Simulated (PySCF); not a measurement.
# C₄N₄Ta−: ligand-field states

Wanted: ligand-field states for C₄N₄Ta−.

Programs: PySCF 2.14.0, with routines of our own; each step states its level. All values are computed. Atoms count from 0.

## 1. The system as given

9 atoms, charge -1, states of the metal's open shell are computed; geometry from: model geometry, bond lengths from ionic radii.

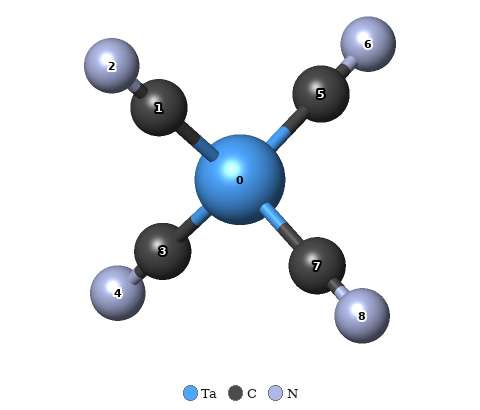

The starting geometry (tantalum blue, carbon dark grey, nitrogen light blue); sticks join atoms by distance alone.

## 2. Ligand-field states: state-averaged CASSCF

Job settings and geometry (Å):

```
{"job": {"kind": "lf", "basis": {"metal": "x2c-TZVPall", "ligand": "x2c-SVPall"}, "nevpt": true}, "charge": -1, "metal": "Ta", "open_shell": "d2"}
Ta     0.000000     0.000000     0.000000
C      1.154700     1.154700     1.154701
N      1.827313     1.827313     1.827314
C     -1.154700    -1.154700     1.154701
N     -1.827313    -1.827313     1.827314
C     -1.154700     1.154700    -1.154701
N     -1.827313     1.827313    -1.827314
C      1.154700    -1.154700    -1.154701
N      1.827313    -1.827313    -1.827314
```

With the program's defaults for keys left out, this is: state-averaged CASSCF of the metal d shell, SC-NEVPT2 on the averaged canonical orbitals, state-interaction spin-orbit coupling.

Command:

```
$ OMP_NUM_THREADS=1 python lf_run.py task.json out
```

The driver reads the jobs from task.json and runs them one after another.

Output:

```text
basis functions 193, electrons 126, active (2e, 5o)
stage 1: DIIS on the effective Fock matrix, level shift 0.30
cycle   1  E = -15969.4539334983  dE = -1.597e+04  max|g| = 1.360e+00
cycle   2  E = -15968.9328085274  dE =  5.211e-01  max|g| = 1.497e+00
cycle   3  E = -15970.1628382289  dE = -1.230e+00  max|g| = 6.343e-01
cycle   4  E = -15970.8160370417  dE = -6.532e-01  max|g| = 2.539e-01
cycle   5  E = -15970.9755704838  dE = -1.595e-01  max|g| = 8.041e-02
cycle   6  E = -15970.9926038093  dE = -1.703e-02  max|g| = 5.264e-02
cycle   7  E = -15970.9974168763  dE = -4.813e-03  max|g| = 2.244e-02
cycle   8  E = -15970.9987816464  dE = -1.365e-03  max|g| = 1.131e-02
cycle   9  E = -15970.9991290901  dE = -3.474e-04  max|g| = 5.995e-03
cycle  10  E = -15970.9992261750  dE = -9.708e-05  max|g| = 3.125e-03
cycle  11  E = -15970.9992462775  dE = -2.010e-05  max|g| = 1.591e-03
cycle  12  E = -15970.9992504030  dE = -4.125e-06  max|g| = 7.404e-04
cycle  13  E = -15970.9992511365  dE = -7.335e-07  max|g| = 3.343e-04
cycle  14  E = -15970.9992512688  dE = -1.323e-07  max|g| = 1.942e-04
cycle  15  E = -15970.9992513053  dE = -3.649e-08  max|g| = 9.423e-05
cycle  16  E = -15970.9992513139  dE = -8.649e-09  max|g| = 5.615e-05
cycle  17  E = -15970.9992513164  dE = -2.485e-09  max|g| = 3.258e-05
cycle  18  E = -15970.9992513172  dE = -7.494e-10  max|g| = 1.893e-05
cycle  19  E = -15970.9992513174  dE = -2.383e-10  max|g| = 1.079e-05
cycle  20  E = -15970.9992513175  dE = -5.457e-11  max|g| = 6.203e-06
converged average energy = -15970.9992513175

 mult deg   label        CASSCF/cm-1   NEVPT2/cm-1
   3   1   3A2                 0.0           0.0
   1   2   1E               6315.6        4897.0
   1   1   1A1             11636.6        8874.9
   3   3   3T2             11492.6       11819.3
   3   3   3T1             15309.8       13982.4
   1   3   1T1             17893.6       16034.2
   1   3   1T2             21488.0       18380.7
   3   3   3T1             25624.9       23734.1
   1   2   1E              27620.4       25162.0
   1   3   1T2             34801.0       29323.4
   1   1   1A1             42961.3       35218.4

spin-orbit levels / cm-1
      0.00  x3  3A2 0.98
   4674.86  x1  1E 0.95
   4674.88  x1  1E 0.95
   8728.37  x1  1A1 0.93 3T1 0.07
  11506.41  x1  3T2 0.85 3T1 0.13
  11506.48  x1  3T2 0.85 3T1 0.13
  11583.65  x1  3T2 0.93 3T1 0.04
  11583.70  x2  3T2 0.93 3T1 0.04
  12183.98  x1  3T2 0.90 3T1 0.07
  12184.00  x2  3T2 0.90 3T1 0.07
  12546.24  x1  3T2 1.00
  14124.67  x3  3T1 0.90 3T2 0.07
  14406.23  x2  3T1 0.92 3T2 0.05
  14406.26  x1  3T1 0.92 3T2 0.05
  14539.94  x1  3T1 0.83 3T2 0.11 1E 0.04
  14539.95  x1  3T1 0.83 3T2 0.11 1E 0.04
  14628.57  x1  3T1 0.91 1A1 0.07
  16386.54  x1  1T1 0.95 3T1 0.03
  16386.58  x2  1T1 0.95 3T1 0.03
  18461.71  x2  1T2 0.93 3T1 0.05
  18461.78  x1  1T2 0.93 3T1 0.05
  23228.10  x1  3T1 0.97
  23815.54  x3  3T1 0.98
  24349.30  x2  3T1 0.81 1E 0.18
  24718.97  x2  3T1 0.92 1T2 0.05
  24718.98  x1  3T1 0.92 1T2 0.05
  25873.23  x1  1E 0.81 3T1 0.17
  25873.24  x1  1E 0.81 3T1 0.17
  29826.40  x1  1T2 0.97
  29826.42  x2  1T2 0.97
```

Run time: 26 s. Hardware: 1 thread of Arm Neoverse V2, shared host; peak memory 0.59 GiB.

Warnings kept with the result: an active orbital is not mainly the metal shell.

An active orbital is only 45 % metal, under the run's own bar for a metal shell, so levels, ζ, ground spin and magnetism of this run may not be those of the metal's shell and are not read here.

## 3. Ligand-field states: state-averaged CASSCF (bond length × 0.92)

Job settings and geometry (Å):

```
{"job": {"kind": "lf", "basis": {"metal": "x2c-TZVPall", "ligand": "x2c-SVPall"}, "nevpt": true, "reuse": true}, "charge": -1, "metal": "Ta", "open_shell": "d2"}
Ta     0.000000     0.000000     0.000000
C      1.062324     1.062324     1.062325
N      1.734937     1.734937     1.734938
C     -1.062324    -1.062324     1.062325
N     -1.734937    -1.734937     1.734938
C     -1.062324     1.062324    -1.062325
N     -1.734937     1.734937    -1.734938
C      1.062324    -1.062324    -1.062325
N      1.734937    -1.734937    -1.734938
```

With the program's defaults for keys left out, this is: state-averaged CASSCF of the metal d shell, SC-NEVPT2 on the averaged canonical orbitals, state-interaction spin-orbit coupling.

Output:

```text
basis functions 193, electrons 126, active (2e, 5o)
start from the orbitals of the previous structure
stage 1: DIIS on the effective Fock matrix, level shift 0.30
cycle   1  E = -15952.8215198742  dE = -1.595e+04  max|g| = 4.763e+01
cycle   2  E = -15967.3547272035  dE = -1.453e+01  max|g| = 9.544e-01
cycle   3  E = -15969.9662083655  dE = -2.611e+00  max|g| = 6.361e-01
cycle   4  E = -15970.7194520322  dE = -7.532e-01  max|g| = 2.077e-01
cycle   5  E = -15970.8159812430  dE = -9.653e-02  max|g| = 6.462e-02
cycle   6  E = -15970.8270563787  dE = -1.108e-02  max|g| = 2.807e-02
cycle   7  E = -15970.8294320988  dE = -2.376e-03  max|g| = 1.677e-02
cycle   8  E = -15970.8301537557  dE = -7.217e-04  max|g| = 8.072e-03
cycle   9  E = -15970.8303973043  dE = -2.435e-04  max|g| = 3.734e-03
cycle  10  E = -15970.8304602429  dE = -6.294e-05  max|g| = 1.791e-03
cycle  11  E = -15970.8304757478  dE = -1.550e-05  max|g| = 7.853e-04
cycle  12  E = -15970.8304788243  dE = -3.076e-06  max|g| = 3.314e-04
cycle  13  E = -15970.8304793711  dE = -5.468e-07  max|g| = 1.475e-04
cycle  14  E = -15970.8304794816  dE = -1.105e-07  max|g| = 8.144e-05
cycle  15  E = -15970.8304795114  dE = -2.975e-08  max|g| = 3.472e-05
cycle  16  E = -15970.8304795205  dE = -9.069e-09  max|g| = 2.161e-05
cycle  17  E = -15970.8304795235  dE = -3.067e-09  max|g| = 1.176e-05
cycle  18  E = -15970.8304795246  dE = -1.028e-09  max|g| = 6.207e-06
converged average energy = -15970.8304795246

 mult deg   label        CASSCF/cm-1   NEVPT2/cm-1
   3   1   3A2                 0.0           0.0
   1   2   1E               4565.8        3912.0
   1   1   1A1              8498.9        6927.4
   3   3   3T2             11544.2       13341.1
   3   3   3T1             15223.8       15010.7
   1   3   1T1             17580.6       16054.8
   1   3   1T2             23655.9       19397.1
   3   3   3T1             28892.2       26416.3
   1   2   1E              30538.8       27557.7
   1   3   1T2             36914.2       30703.4
   1   1   1A1             44455.8       35676.7

spin-orbit levels / cm-1
      0.00  x3  3A2 0.99
   3832.19  x1  1E 0.98
   3832.20  x1  1E 0.98
   6878.07  x1  1A1 0.98
  12143.63  x1  3T2 0.75 3T1 0.25
  12143.64  x1  3T2 0.75 3T1 0.25
  12292.28  x2  3T2 0.79 3T1 0.11 1T1 0.10
  12292.29  x1  3T2 0.79 3T1 0.11 1T1 0.10
  13213.57  x2  3T2 0.68 3T1 0.29 1T2 0.03
  13213.59  x1  3T2 0.68 3T1 0.29 1T2 0.03
  14334.15  x1  3T2 1.00
  15312.24  x2  3T1 0.68 3T2 0.31
  15312.25  x1  3T1 0.68 3T2 0.31
  15548.88  x3  3T1 0.74 3T2 0.18 1T1 0.08
  15620.61  x1  3T1 0.97
  15775.39  x2  3T1 0.73 3T2 0.24
  16678.24  x1  1T1 0.82 3T1 0.15 3T2 0.03
  16678.25  x2  1T1 0.82 3T1 0.15 3T2 0.03
  19588.00  x1  1T2 0.93 3T1 0.04
  19588.04  x2  1T2 0.93 3T1 0.04
  24675.32  x1  3T1 0.93 1A1 0.06
  25926.29  x1  3T1 0.99
  25926.31  x2  3T1 0.99
  26463.80  x2  3T1 0.60 1E 0.39
  27107.36  x3  3T1 0.88 1T2 0.09
  28638.63  x1  1E 0.60 3T1 0.39
  28638.65  x1  1E 0.60 3T1 0.39
  31256.37  x2  1T2 0.91 3T1 0.09
  31256.40  x1  1T2 0.91 3T1 0.09
  36479.99  x1  1A1 0.94 3T1 0.05
```

It took 19 s on 1 thread of Arm Neoverse V2, shared host; peak memory 0.58 GiB.

Warnings kept with the result: an active orbital is not mainly the metal shell.

An active orbital is only 30 % metal, under the run's own bar for a metal shell, so levels, ζ, ground spin and magnetism of this run may not be those of the metal's shell and are not read here.

## 4. Ligand-field states: state-averaged CASSCF (bond length × 0.96)

Job settings and geometry (Å):

```
{"job": {"kind": "lf", "basis": {"metal": "x2c-TZVPall", "ligand": "x2c-SVPall"}, "nevpt": true, "reuse": true}, "charge": -1, "metal": "Ta", "open_shell": "d2"}
Ta     0.000000     0.000000     0.000000
C      1.108512     1.108512     1.108513
N      1.781125     1.781125     1.781126
C     -1.108512    -1.108512     1.108513
N     -1.781125    -1.781125     1.781126
C     -1.108512     1.108512    -1.108513
N     -1.781125     1.781125    -1.781126
C      1.108512    -1.108512    -1.108513
N      1.781125    -1.781125    -1.781126
```

Level: state-averaged CASSCF of the metal d shell, SC-NEVPT2 on the averaged canonical orbitals, state-interaction spin-orbit coupling.

Output:

```text
basis functions 193, electrons 126, active (2e, 5o)
start from the orbitals of the previous structure
stage 1: DIIS on the effective Fock matrix, level shift 0.30
cycle   1  E = -15961.8149159601  dE = -1.596e+04  max|g| = 2.669e+01
cycle   2  E = -15968.4729209613  dE = -6.658e+00  max|g| = 6.319e-01
cycle   3  E = -15970.7700648509  dE = -2.297e+00  max|g| = 2.279e-01
cycle   4  E = -15970.9092610087  dE = -1.392e-01  max|g| = 6.982e-02
cycle   5  E = -15970.9288552515  dE = -1.959e-02  max|g| = 2.598e-02
cycle   6  E = -15970.9316141705  dE = -2.759e-03  max|g| = 1.279e-02
cycle   7  E = -15970.9322863174  dE = -6.721e-04  max|g| = 6.699e-03
cycle   8  E = -15970.9324686367  dE = -1.823e-04  max|g| = 3.599e-03
cycle   9  E = -15970.9325290508  dE = -6.041e-05  max|g| = 1.565e-03
cycle  10  E = -15970.9325473891  dE = -1.834e-05  max|g| = 9.110e-04
cycle  11  E = -15970.9325519266  dE = -4.537e-06  max|g| = 4.714e-04
cycle  12  E = -15970.9325529511  dE = -1.024e-06  max|g| = 2.596e-04
cycle  13  E = -15970.9325531740  dE = -2.229e-07  max|g| = 1.341e-04
cycle  14  E = -15970.9325532151  dE = -4.111e-08  max|g| = 6.728e-05
cycle  15  E = -15970.9325532224  dE = -7.276e-09  max|g| = 3.487e-05
cycle  16  E = -15970.9325532243  dE = -1.903e-09  max|g| = 1.790e-05
cycle  17  E = -15970.9325532248  dE = -5.693e-10  max|g| = 9.166e-06
converged average energy = -15970.9325532248

 mult deg   label        CASSCF/cm-1   NEVPT2/cm-1
   3   1   3A2                 0.0           0.0
   1   2   1E               5446.8        4342.9
   1   1   1A1             10095.7        7789.1
   3   3   3T2             11482.1       12444.8
   3   3   3T1             15141.1       14345.8
   1   3   1T1             17557.5       15889.1
   1   3   1T2             22376.3       18794.8
   3   3   3T1             27040.8       24889.9
   1   2   1E              28764.0       26097.7
   1   3   1T2             35686.2       29850.6
   1   1   1A1             43417.3       35229.0

spin-orbit levels / cm-1
      0.00  x3  3A2 0.99
   4209.33  x1  1E 0.97
   4209.35  x1  1E 0.97
   7713.75  x1  1A1 0.96 3T1 0.04
  11685.63  x1  3T2 0.80 3T1 0.19
  11685.64  x1  3T2 0.80 3T1 0.19
  11831.33  x2  3T2 0.86 3T1 0.08 1T1 0.05
  11831.34  x1  3T2 0.86 3T1 0.08 1T1 0.05
  12598.50  x2  3T2 0.80 3T1 0.17
  12598.51  x1  3T2 0.80 3T1 0.17
  13295.93  x1  3T2 1.00
  14542.35  x2  3T1 0.80 3T2 0.18
  14542.36  x1  3T1 0.80 3T2 0.18
  14802.67  x2  3T1 0.84 3T2 0.11 1T1 0.04
  14802.68  x1  3T1 0.84 3T2 0.11 1T1 0.04
  14927.01  x1  3T1 0.95 1A1 0.04
  14995.37  x2  3T1 0.78 3T2 0.18
  16344.93  x1  1T1 0.90 3T1 0.08
  16344.95  x2  1T1 0.90 3T1 0.08
  18918.38  x1  1T2 0.93 3T1 0.04
  18918.42  x2  1T2 0.93 3T1 0.04
  23796.33  x1  3T1 0.96 1A1 0.03
  24675.68  x1  3T1 0.99
  24675.70  x2  3T1 0.99
  25213.16  x2  3T1 0.68 1E 0.31
  25721.36  x1  3T1 0.91 1T2 0.05 1T2 0.04
  25721.37  x2  3T1 0.91 1T2 0.05 1T2 0.04
  26953.71  x1  1E 0.68 3T1 0.30
  26953.72  x1  1E 0.68 3T1 0.30
  30332.44  x2  1T2 0.95 3T1 0.04
```

Wall time 18 s (1 thread of Arm Neoverse V2, shared host); peak memory 0.58 GiB.

Warnings kept with the result: an active orbital is not mainly the metal shell.

An active orbital is only 37 % metal, under the run's own bar for a metal shell, so levels, ζ, ground spin and magnetism of this run may not be those of the metal's shell and are not read here.

## 5. Ligand-field states: state-averaged CASSCF (bond length × 1.04)

Job settings and geometry (Å):

```
{"job": {"kind": "lf", "basis": {"metal": "x2c-TZVPall", "ligand": "x2c-SVPall"}, "nevpt": true, "reuse": true}, "charge": -1, "metal": "Ta", "open_shell": "d2"}
Ta     0.000000     0.000000     0.000000
C      1.200888     1.200888     1.200889
N      1.873501     1.873501     1.873502
C     -1.200888    -1.200888     1.200889
N     -1.873501    -1.873501     1.873502
C     -1.200888     1.200888    -1.200889
N     -1.873501     1.873501    -1.873502
C      1.200888    -1.200888    -1.200889
N      1.873501    -1.873501    -1.873502
```

With the program's defaults for keys left out, this is: state-averaged CASSCF of the metal d shell, SC-NEVPT2 on the averaged canonical orbitals, state-interaction spin-orbit coupling.

Output:

```text
basis functions 193, electrons 126, active (2e, 5o)
start from the orbitals of the previous structure
stage 1: DIIS on the effective Fock matrix, level shift 0.30
cycle   1  E = -15955.4205542165  dE = -1.596e+04  max|g| = 6.616e+01
cycle   2  E = -15970.2692395569  dE = -1.485e+01  max|g| = 8.460e-01
cycle   3  E = -15970.9306866971  dE = -6.614e-01  max|g| = 2.530e-01
cycle   4  E = -15971.0259533329  dE = -9.527e-02  max|g| = 8.239e-02
cycle   5  E = -15971.0353284577  dE = -9.375e-03  max|g| = 3.304e-02
cycle   6  E = -15971.0382504617  dE = -2.922e-03  max|g| = 1.379e-02
cycle   7  E = -15971.0389331907  dE = -6.827e-04  max|g| = 8.065e-03
cycle   8  E = -15971.0392080034  dE = -2.748e-04  max|g| = 4.384e-03
cycle   9  E = -15971.0393213784  dE = -1.134e-04  max|g| = 2.316e-03
cycle  10  E = -15971.0393572437  dE = -3.587e-05  max|g| = 1.229e-03
cycle  11  E = -15971.0393654077  dE = -8.164e-06  max|g| = 5.577e-04
cycle  12  E = -15971.0393668516  dE = -1.444e-06  max|g| = 3.374e-04
cycle  13  E = -15971.0393671859  dE = -3.343e-07  max|g| = 1.718e-04
cycle  14  E = -15971.0393672538  dE = -6.784e-08  max|g| = 1.051e-04
cycle  15  E = -15971.0393672711  dE = -1.730e-08  max|g| = 5.859e-05
cycle  16  E = -15971.0393672750  dE = -3.949e-09  max|g| = 3.514e-05
cycle  17  E = -15971.0393672761  dE = -1.095e-09  max|g| = 1.983e-05
cycle  18  E = -15971.0393672764  dE = -2.765e-10  max|g| = 1.148e-05
cycle  19  E = -15971.0393672765  dE = -8.004e-11  max|g| = 6.665e-06
converged average energy = -15971.0393672765

 mult deg   label        CASSCF/cm-1   NEVPT2/cm-1
   3   1   3A2                 0.0           0.0
   1   2   1E               7108.4        5503.6
   1   1   1A1             12997.9       10045.0
   3   3   3T2             11389.5       11322.2
   3   3   3T1             15484.1       13803.6
   1   3   1T1             18369.2       16373.4
   1   3   1T2             20818.7       18073.9
   3   3   3T1             24407.2       22792.2
   1   2   1E              26841.2       24585.0
   1   3   1T2             33945.8       28932.5
   1   1   1A1             42783.9       35470.0

spin-orbit levels / cm-1
      0.00  x3  3A2 0.97
   5142.60  x1  1E 0.91 3T2 0.05 3T1 0.04
   5142.61  x1  1E 0.91 3T2 0.05 3T1 0.04
   9755.57  x1  1A1 0.87 3T1 0.13
  11400.58  x2  3T2 0.97
  11400.59  x1  3T2 0.97
  11459.62  x1  3T2 0.88 3T1 0.07 1E 0.03
  11459.64  x1  3T2 0.88 3T1 0.07 1E 0.03
  11823.21  x2  3T2 0.95
  11823.23  x1  3T2 0.95
  11939.84  x1  3T2 1.00
  13944.53  x2  3T1 0.97
  13944.54  x1  3T1 0.97
  14260.31  x2  3T1 0.98
  14260.32  x1  3T1 0.98
  14308.49  x1  3T1 0.87 1E 0.06 3T2 0.04
  14308.50  x1  3T1 0.87 1E 0.06 3T2 0.04
  14650.84  x1  3T1 0.84 1A1 0.13
  16676.29  x1  1T1 0.97
  16676.32  x2  1T1 0.97
  18125.62  x1  1T2 0.91 3T1 0.07
  18125.64  x2  1T2 0.91 3T1 0.07
  22793.22  x1  3T1 0.98
  23184.79  x1  3T1 0.97
  23184.81  x2  3T1 0.97
  23657.07  x1  3T1 0.91 1E 0.07
  23657.08  x1  3T1 0.91 1E 0.07
  23973.18  x1  3T1 0.91 1T2 0.08
  23973.20  x2  3T1 0.91 1T2 0.08
  25287.07  x1  1E 0.91 3T1 0.06
```

Run time: 19 s. Hardware: 1 thread of Arm Neoverse V2, shared host; peak memory 0.57 GiB.

Warnings kept with the result: an active orbital is not mainly the metal shell.

An active orbital is only 52 % metal, under the run's own bar for a metal shell, so levels, ζ, ground spin and magnetism of this run may not be those of the metal's shell and are not read here.

## 6. Ligand-field states: state-averaged CASSCF (bond length × 1.08)

Job settings and geometry (Å):

```
{"job": {"kind": "lf", "basis": {"metal": "x2c-TZVPall", "ligand": "x2c-SVPall"}, "nevpt": true, "reuse": true}, "charge": -1, "metal": "Ta", "open_shell": "d2"}
Ta     0.000000     0.000000     0.000000
C      1.247076     1.247076     1.247077
N      1.919689     1.919689     1.919690
C     -1.247076    -1.247076     1.247077
N     -1.919689    -1.919689     1.919690
C     -1.247076     1.247076    -1.247077
N     -1.919689     1.919689    -1.919690
C      1.247076    -1.247076    -1.247077
N      1.919689    -1.919689    -1.919690
```

Method: state-averaged CASSCF of the metal d shell, SC-NEVPT2 on the averaged canonical orbitals, state-interaction spin-orbit coupling.

Output:

```text
basis functions 193, electrons 126, active (2e, 5o)
start from the orbitals of the previous structure
stage 1: DIIS on the effective Fock matrix, level shift 0.30
cycle   1  E = -15966.1554640487  dE = -1.597e+04  max|g| = 6.377e+01
cycle   2  E = -15970.8745925983  dE = -4.719e+00  max|g| = 5.670e-01
cycle   3  E = -15971.0405719569  dE = -1.660e-01  max|g| = 1.017e-01
cycle   4  E = -15971.0552128635  dE = -1.464e-02  max|g| = 4.643e-02
cycle   5  E = -15971.0587243609  dE = -3.511e-03  max|g| = 1.362e-02
cycle   6  E = -15971.0593474683  dE = -6.231e-04  max|g| = 4.582e-03
cycle   7  E = -15971.0594713261  dE = -1.239e-04  max|g| = 2.979e-03
cycle   8  E = -15971.0595225391  dE = -5.121e-05  max|g| = 1.780e-03
cycle   9  E = -15971.0595437432  dE = -2.120e-05  max|g| = 1.088e-03
cycle  10  E = -15971.0595510702  dE = -7.327e-06  max|g| = 4.282e-04
cycle  11  E = -15971.0595525872  dE = -1.517e-06  max|g| = 3.074e-04
cycle  12  E = -15971.0595529938  dE = -4.067e-07  max|g| = 1.763e-04
cycle  13  E = -15971.0595530808  dE = -8.699e-08  max|g| = 9.910e-05
cycle  14  E = -15971.0595530979  dE = -1.705e-08  max|g| = 5.265e-05
cycle  15  E = -15971.0595531015  dE = -3.693e-09  max|g| = 3.332e-05
cycle  16  E = -15971.0595531026  dE = -1.060e-09  max|g| = 2.052e-05
cycle  17  E = -15971.0595531029  dE = -3.292e-10  max|g| = 1.207e-05
cycle  18  E = -15971.0595531030  dE = -9.641e-11  max|g| = 7.500e-06
converged average energy = -15971.0595531030

 mult deg   label        CASSCF/cm-1   NEVPT2/cm-1
   3   1   3A2                 0.0           0.0
   1   2   1E               7791.5        6094.7
   3   3   3T2             11082.7       10846.8
   1   1   1A1             14111.9       11168.2
   3   3   3T1             15483.3       13689.2
   1   3   1T1             18806.3       16784.0
   1   3   1T2             20225.2       17797.2
   3   3   3T1             23256.2       21940.0
   1   2   1E              26228.8       24210.7
   1   3   1T2             32940.7       28524.5
   1   1   1A1             42664.2       35814.2

spin-orbit levels / cm-1
      0.00  x3  3A2 0.96 3T2 0.03
   5527.50  x1  1E 0.86 3T2 0.09 3T1 0.05
   5527.51  x1  1E 0.86 3T2 0.09 3T1 0.05
  10648.21  x1  1A1 0.77 3T1 0.23
  11166.44  x2  3T2 0.99
  11166.45  x1  3T2 0.99
  11373.42  x1  3T2 1.00
  11413.26  x2  3T2 0.95 3A2 0.03
  11413.27  x1  3T2 0.95 3A2 0.03
  11417.84  x1  3T2 0.87 1E 0.07 3T1 0.03
  11417.85  x1  3T2 0.87 1E 0.07 3T1 0.03
  13874.74  x2  3T1 0.98
  13874.76  x1  3T1 0.98
  14211.94  x1  3T1 0.90 1E 0.07
  14211.95  x1  3T1 0.90 1E 0.07
  14262.80  x2  3T1 0.99
  14262.81  x1  3T1 0.99
  14919.79  x1  3T1 0.73 1A1 0.23
  17085.66  x1  1T1 0.97 3T1 0.03
  17085.68  x2  1T1 0.97 3T1 0.03
  17822.56  x1  1T2 0.88 3T1 0.10
  17822.58  x2  1T2 0.88 3T1 0.10
  22323.28  x1  3T1 0.97
  22639.40  x1  3T1 0.95 1T1 0.03
  22639.41  x2  3T1 0.95 1T1 0.03
  23018.09  x1  3T1 0.94 3T2 0.03
  23018.10  x1  3T1 0.94 3T2 0.03
  23380.09  x1  3T1 0.88 1T2 0.11
  23380.10  x2  3T1 0.88 1T2 0.11
  25026.96  x1  1E 0.95
```

It took 18 s on 1 thread of Arm Neoverse V2, shared host; peak memory 0.58 GiB.

Warnings kept with the result: strongly covalent, metal-shell active space is small for this complex.

From this job:

| quantity | value |
| --- | --- |
| spin-orbit constant ζ | 1131 cm⁻¹ |

Powder susceptibility:

| T (K) | χT (cm³ K/mol) | μ(eff) |
| --- | --- | --- |
| 2 | 0.648 | 2.28 |
| 5 | 0.648 | 2.28 |
| 10 | 0.648 | 2.28 |
| 20 | 0.649 | 2.28 |
| 30 | 0.650 | 2.28 |
| 50 | 0.652 | 2.28 |
| 75 | 0.654 | 2.29 |
| 100 | 0.656 | 2.29 |
| 150 | 0.661 | 2.30 |
| 200 | 0.665 | 2.31 |
| 250 | 0.670 | 2.31 |
| 300 | 0.674 | 2.32 |

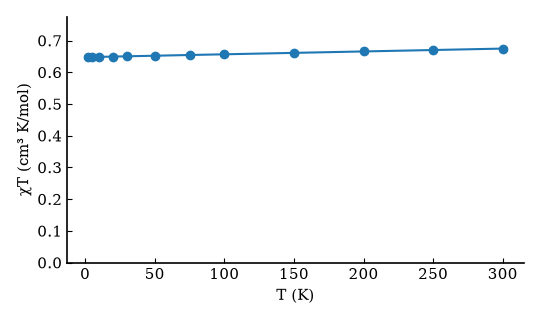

χT against temperature.

## 7. Outcome

| quantity | value |
| --- | --- |
| spin-orbit constant ζ (step 6, state-averaged CASSCF (bond length × 1.08)) | 1131 cm⁻¹ |
| ground multiplicity, μ(eff) at 300 K (step 6, 4 donors at 2.16 Å) | 3, 2.32 μB |

Steps 2, 3, 4, 5 are set aside: its active space failed the test for the metal's shell. In step 6 ζ is 47 % of the free ion's 2382 cm⁻¹: an effective value, diluted by mixing with the ligands. In step 6, χT goes from 0.65 at 2 K to 0.67 cm³ K/mol at 300 K: nearly flat, so one level governs the whole range. The bonding is strongly covalent, and an active space of the metal's shell alone is small for it, so these values are rough.
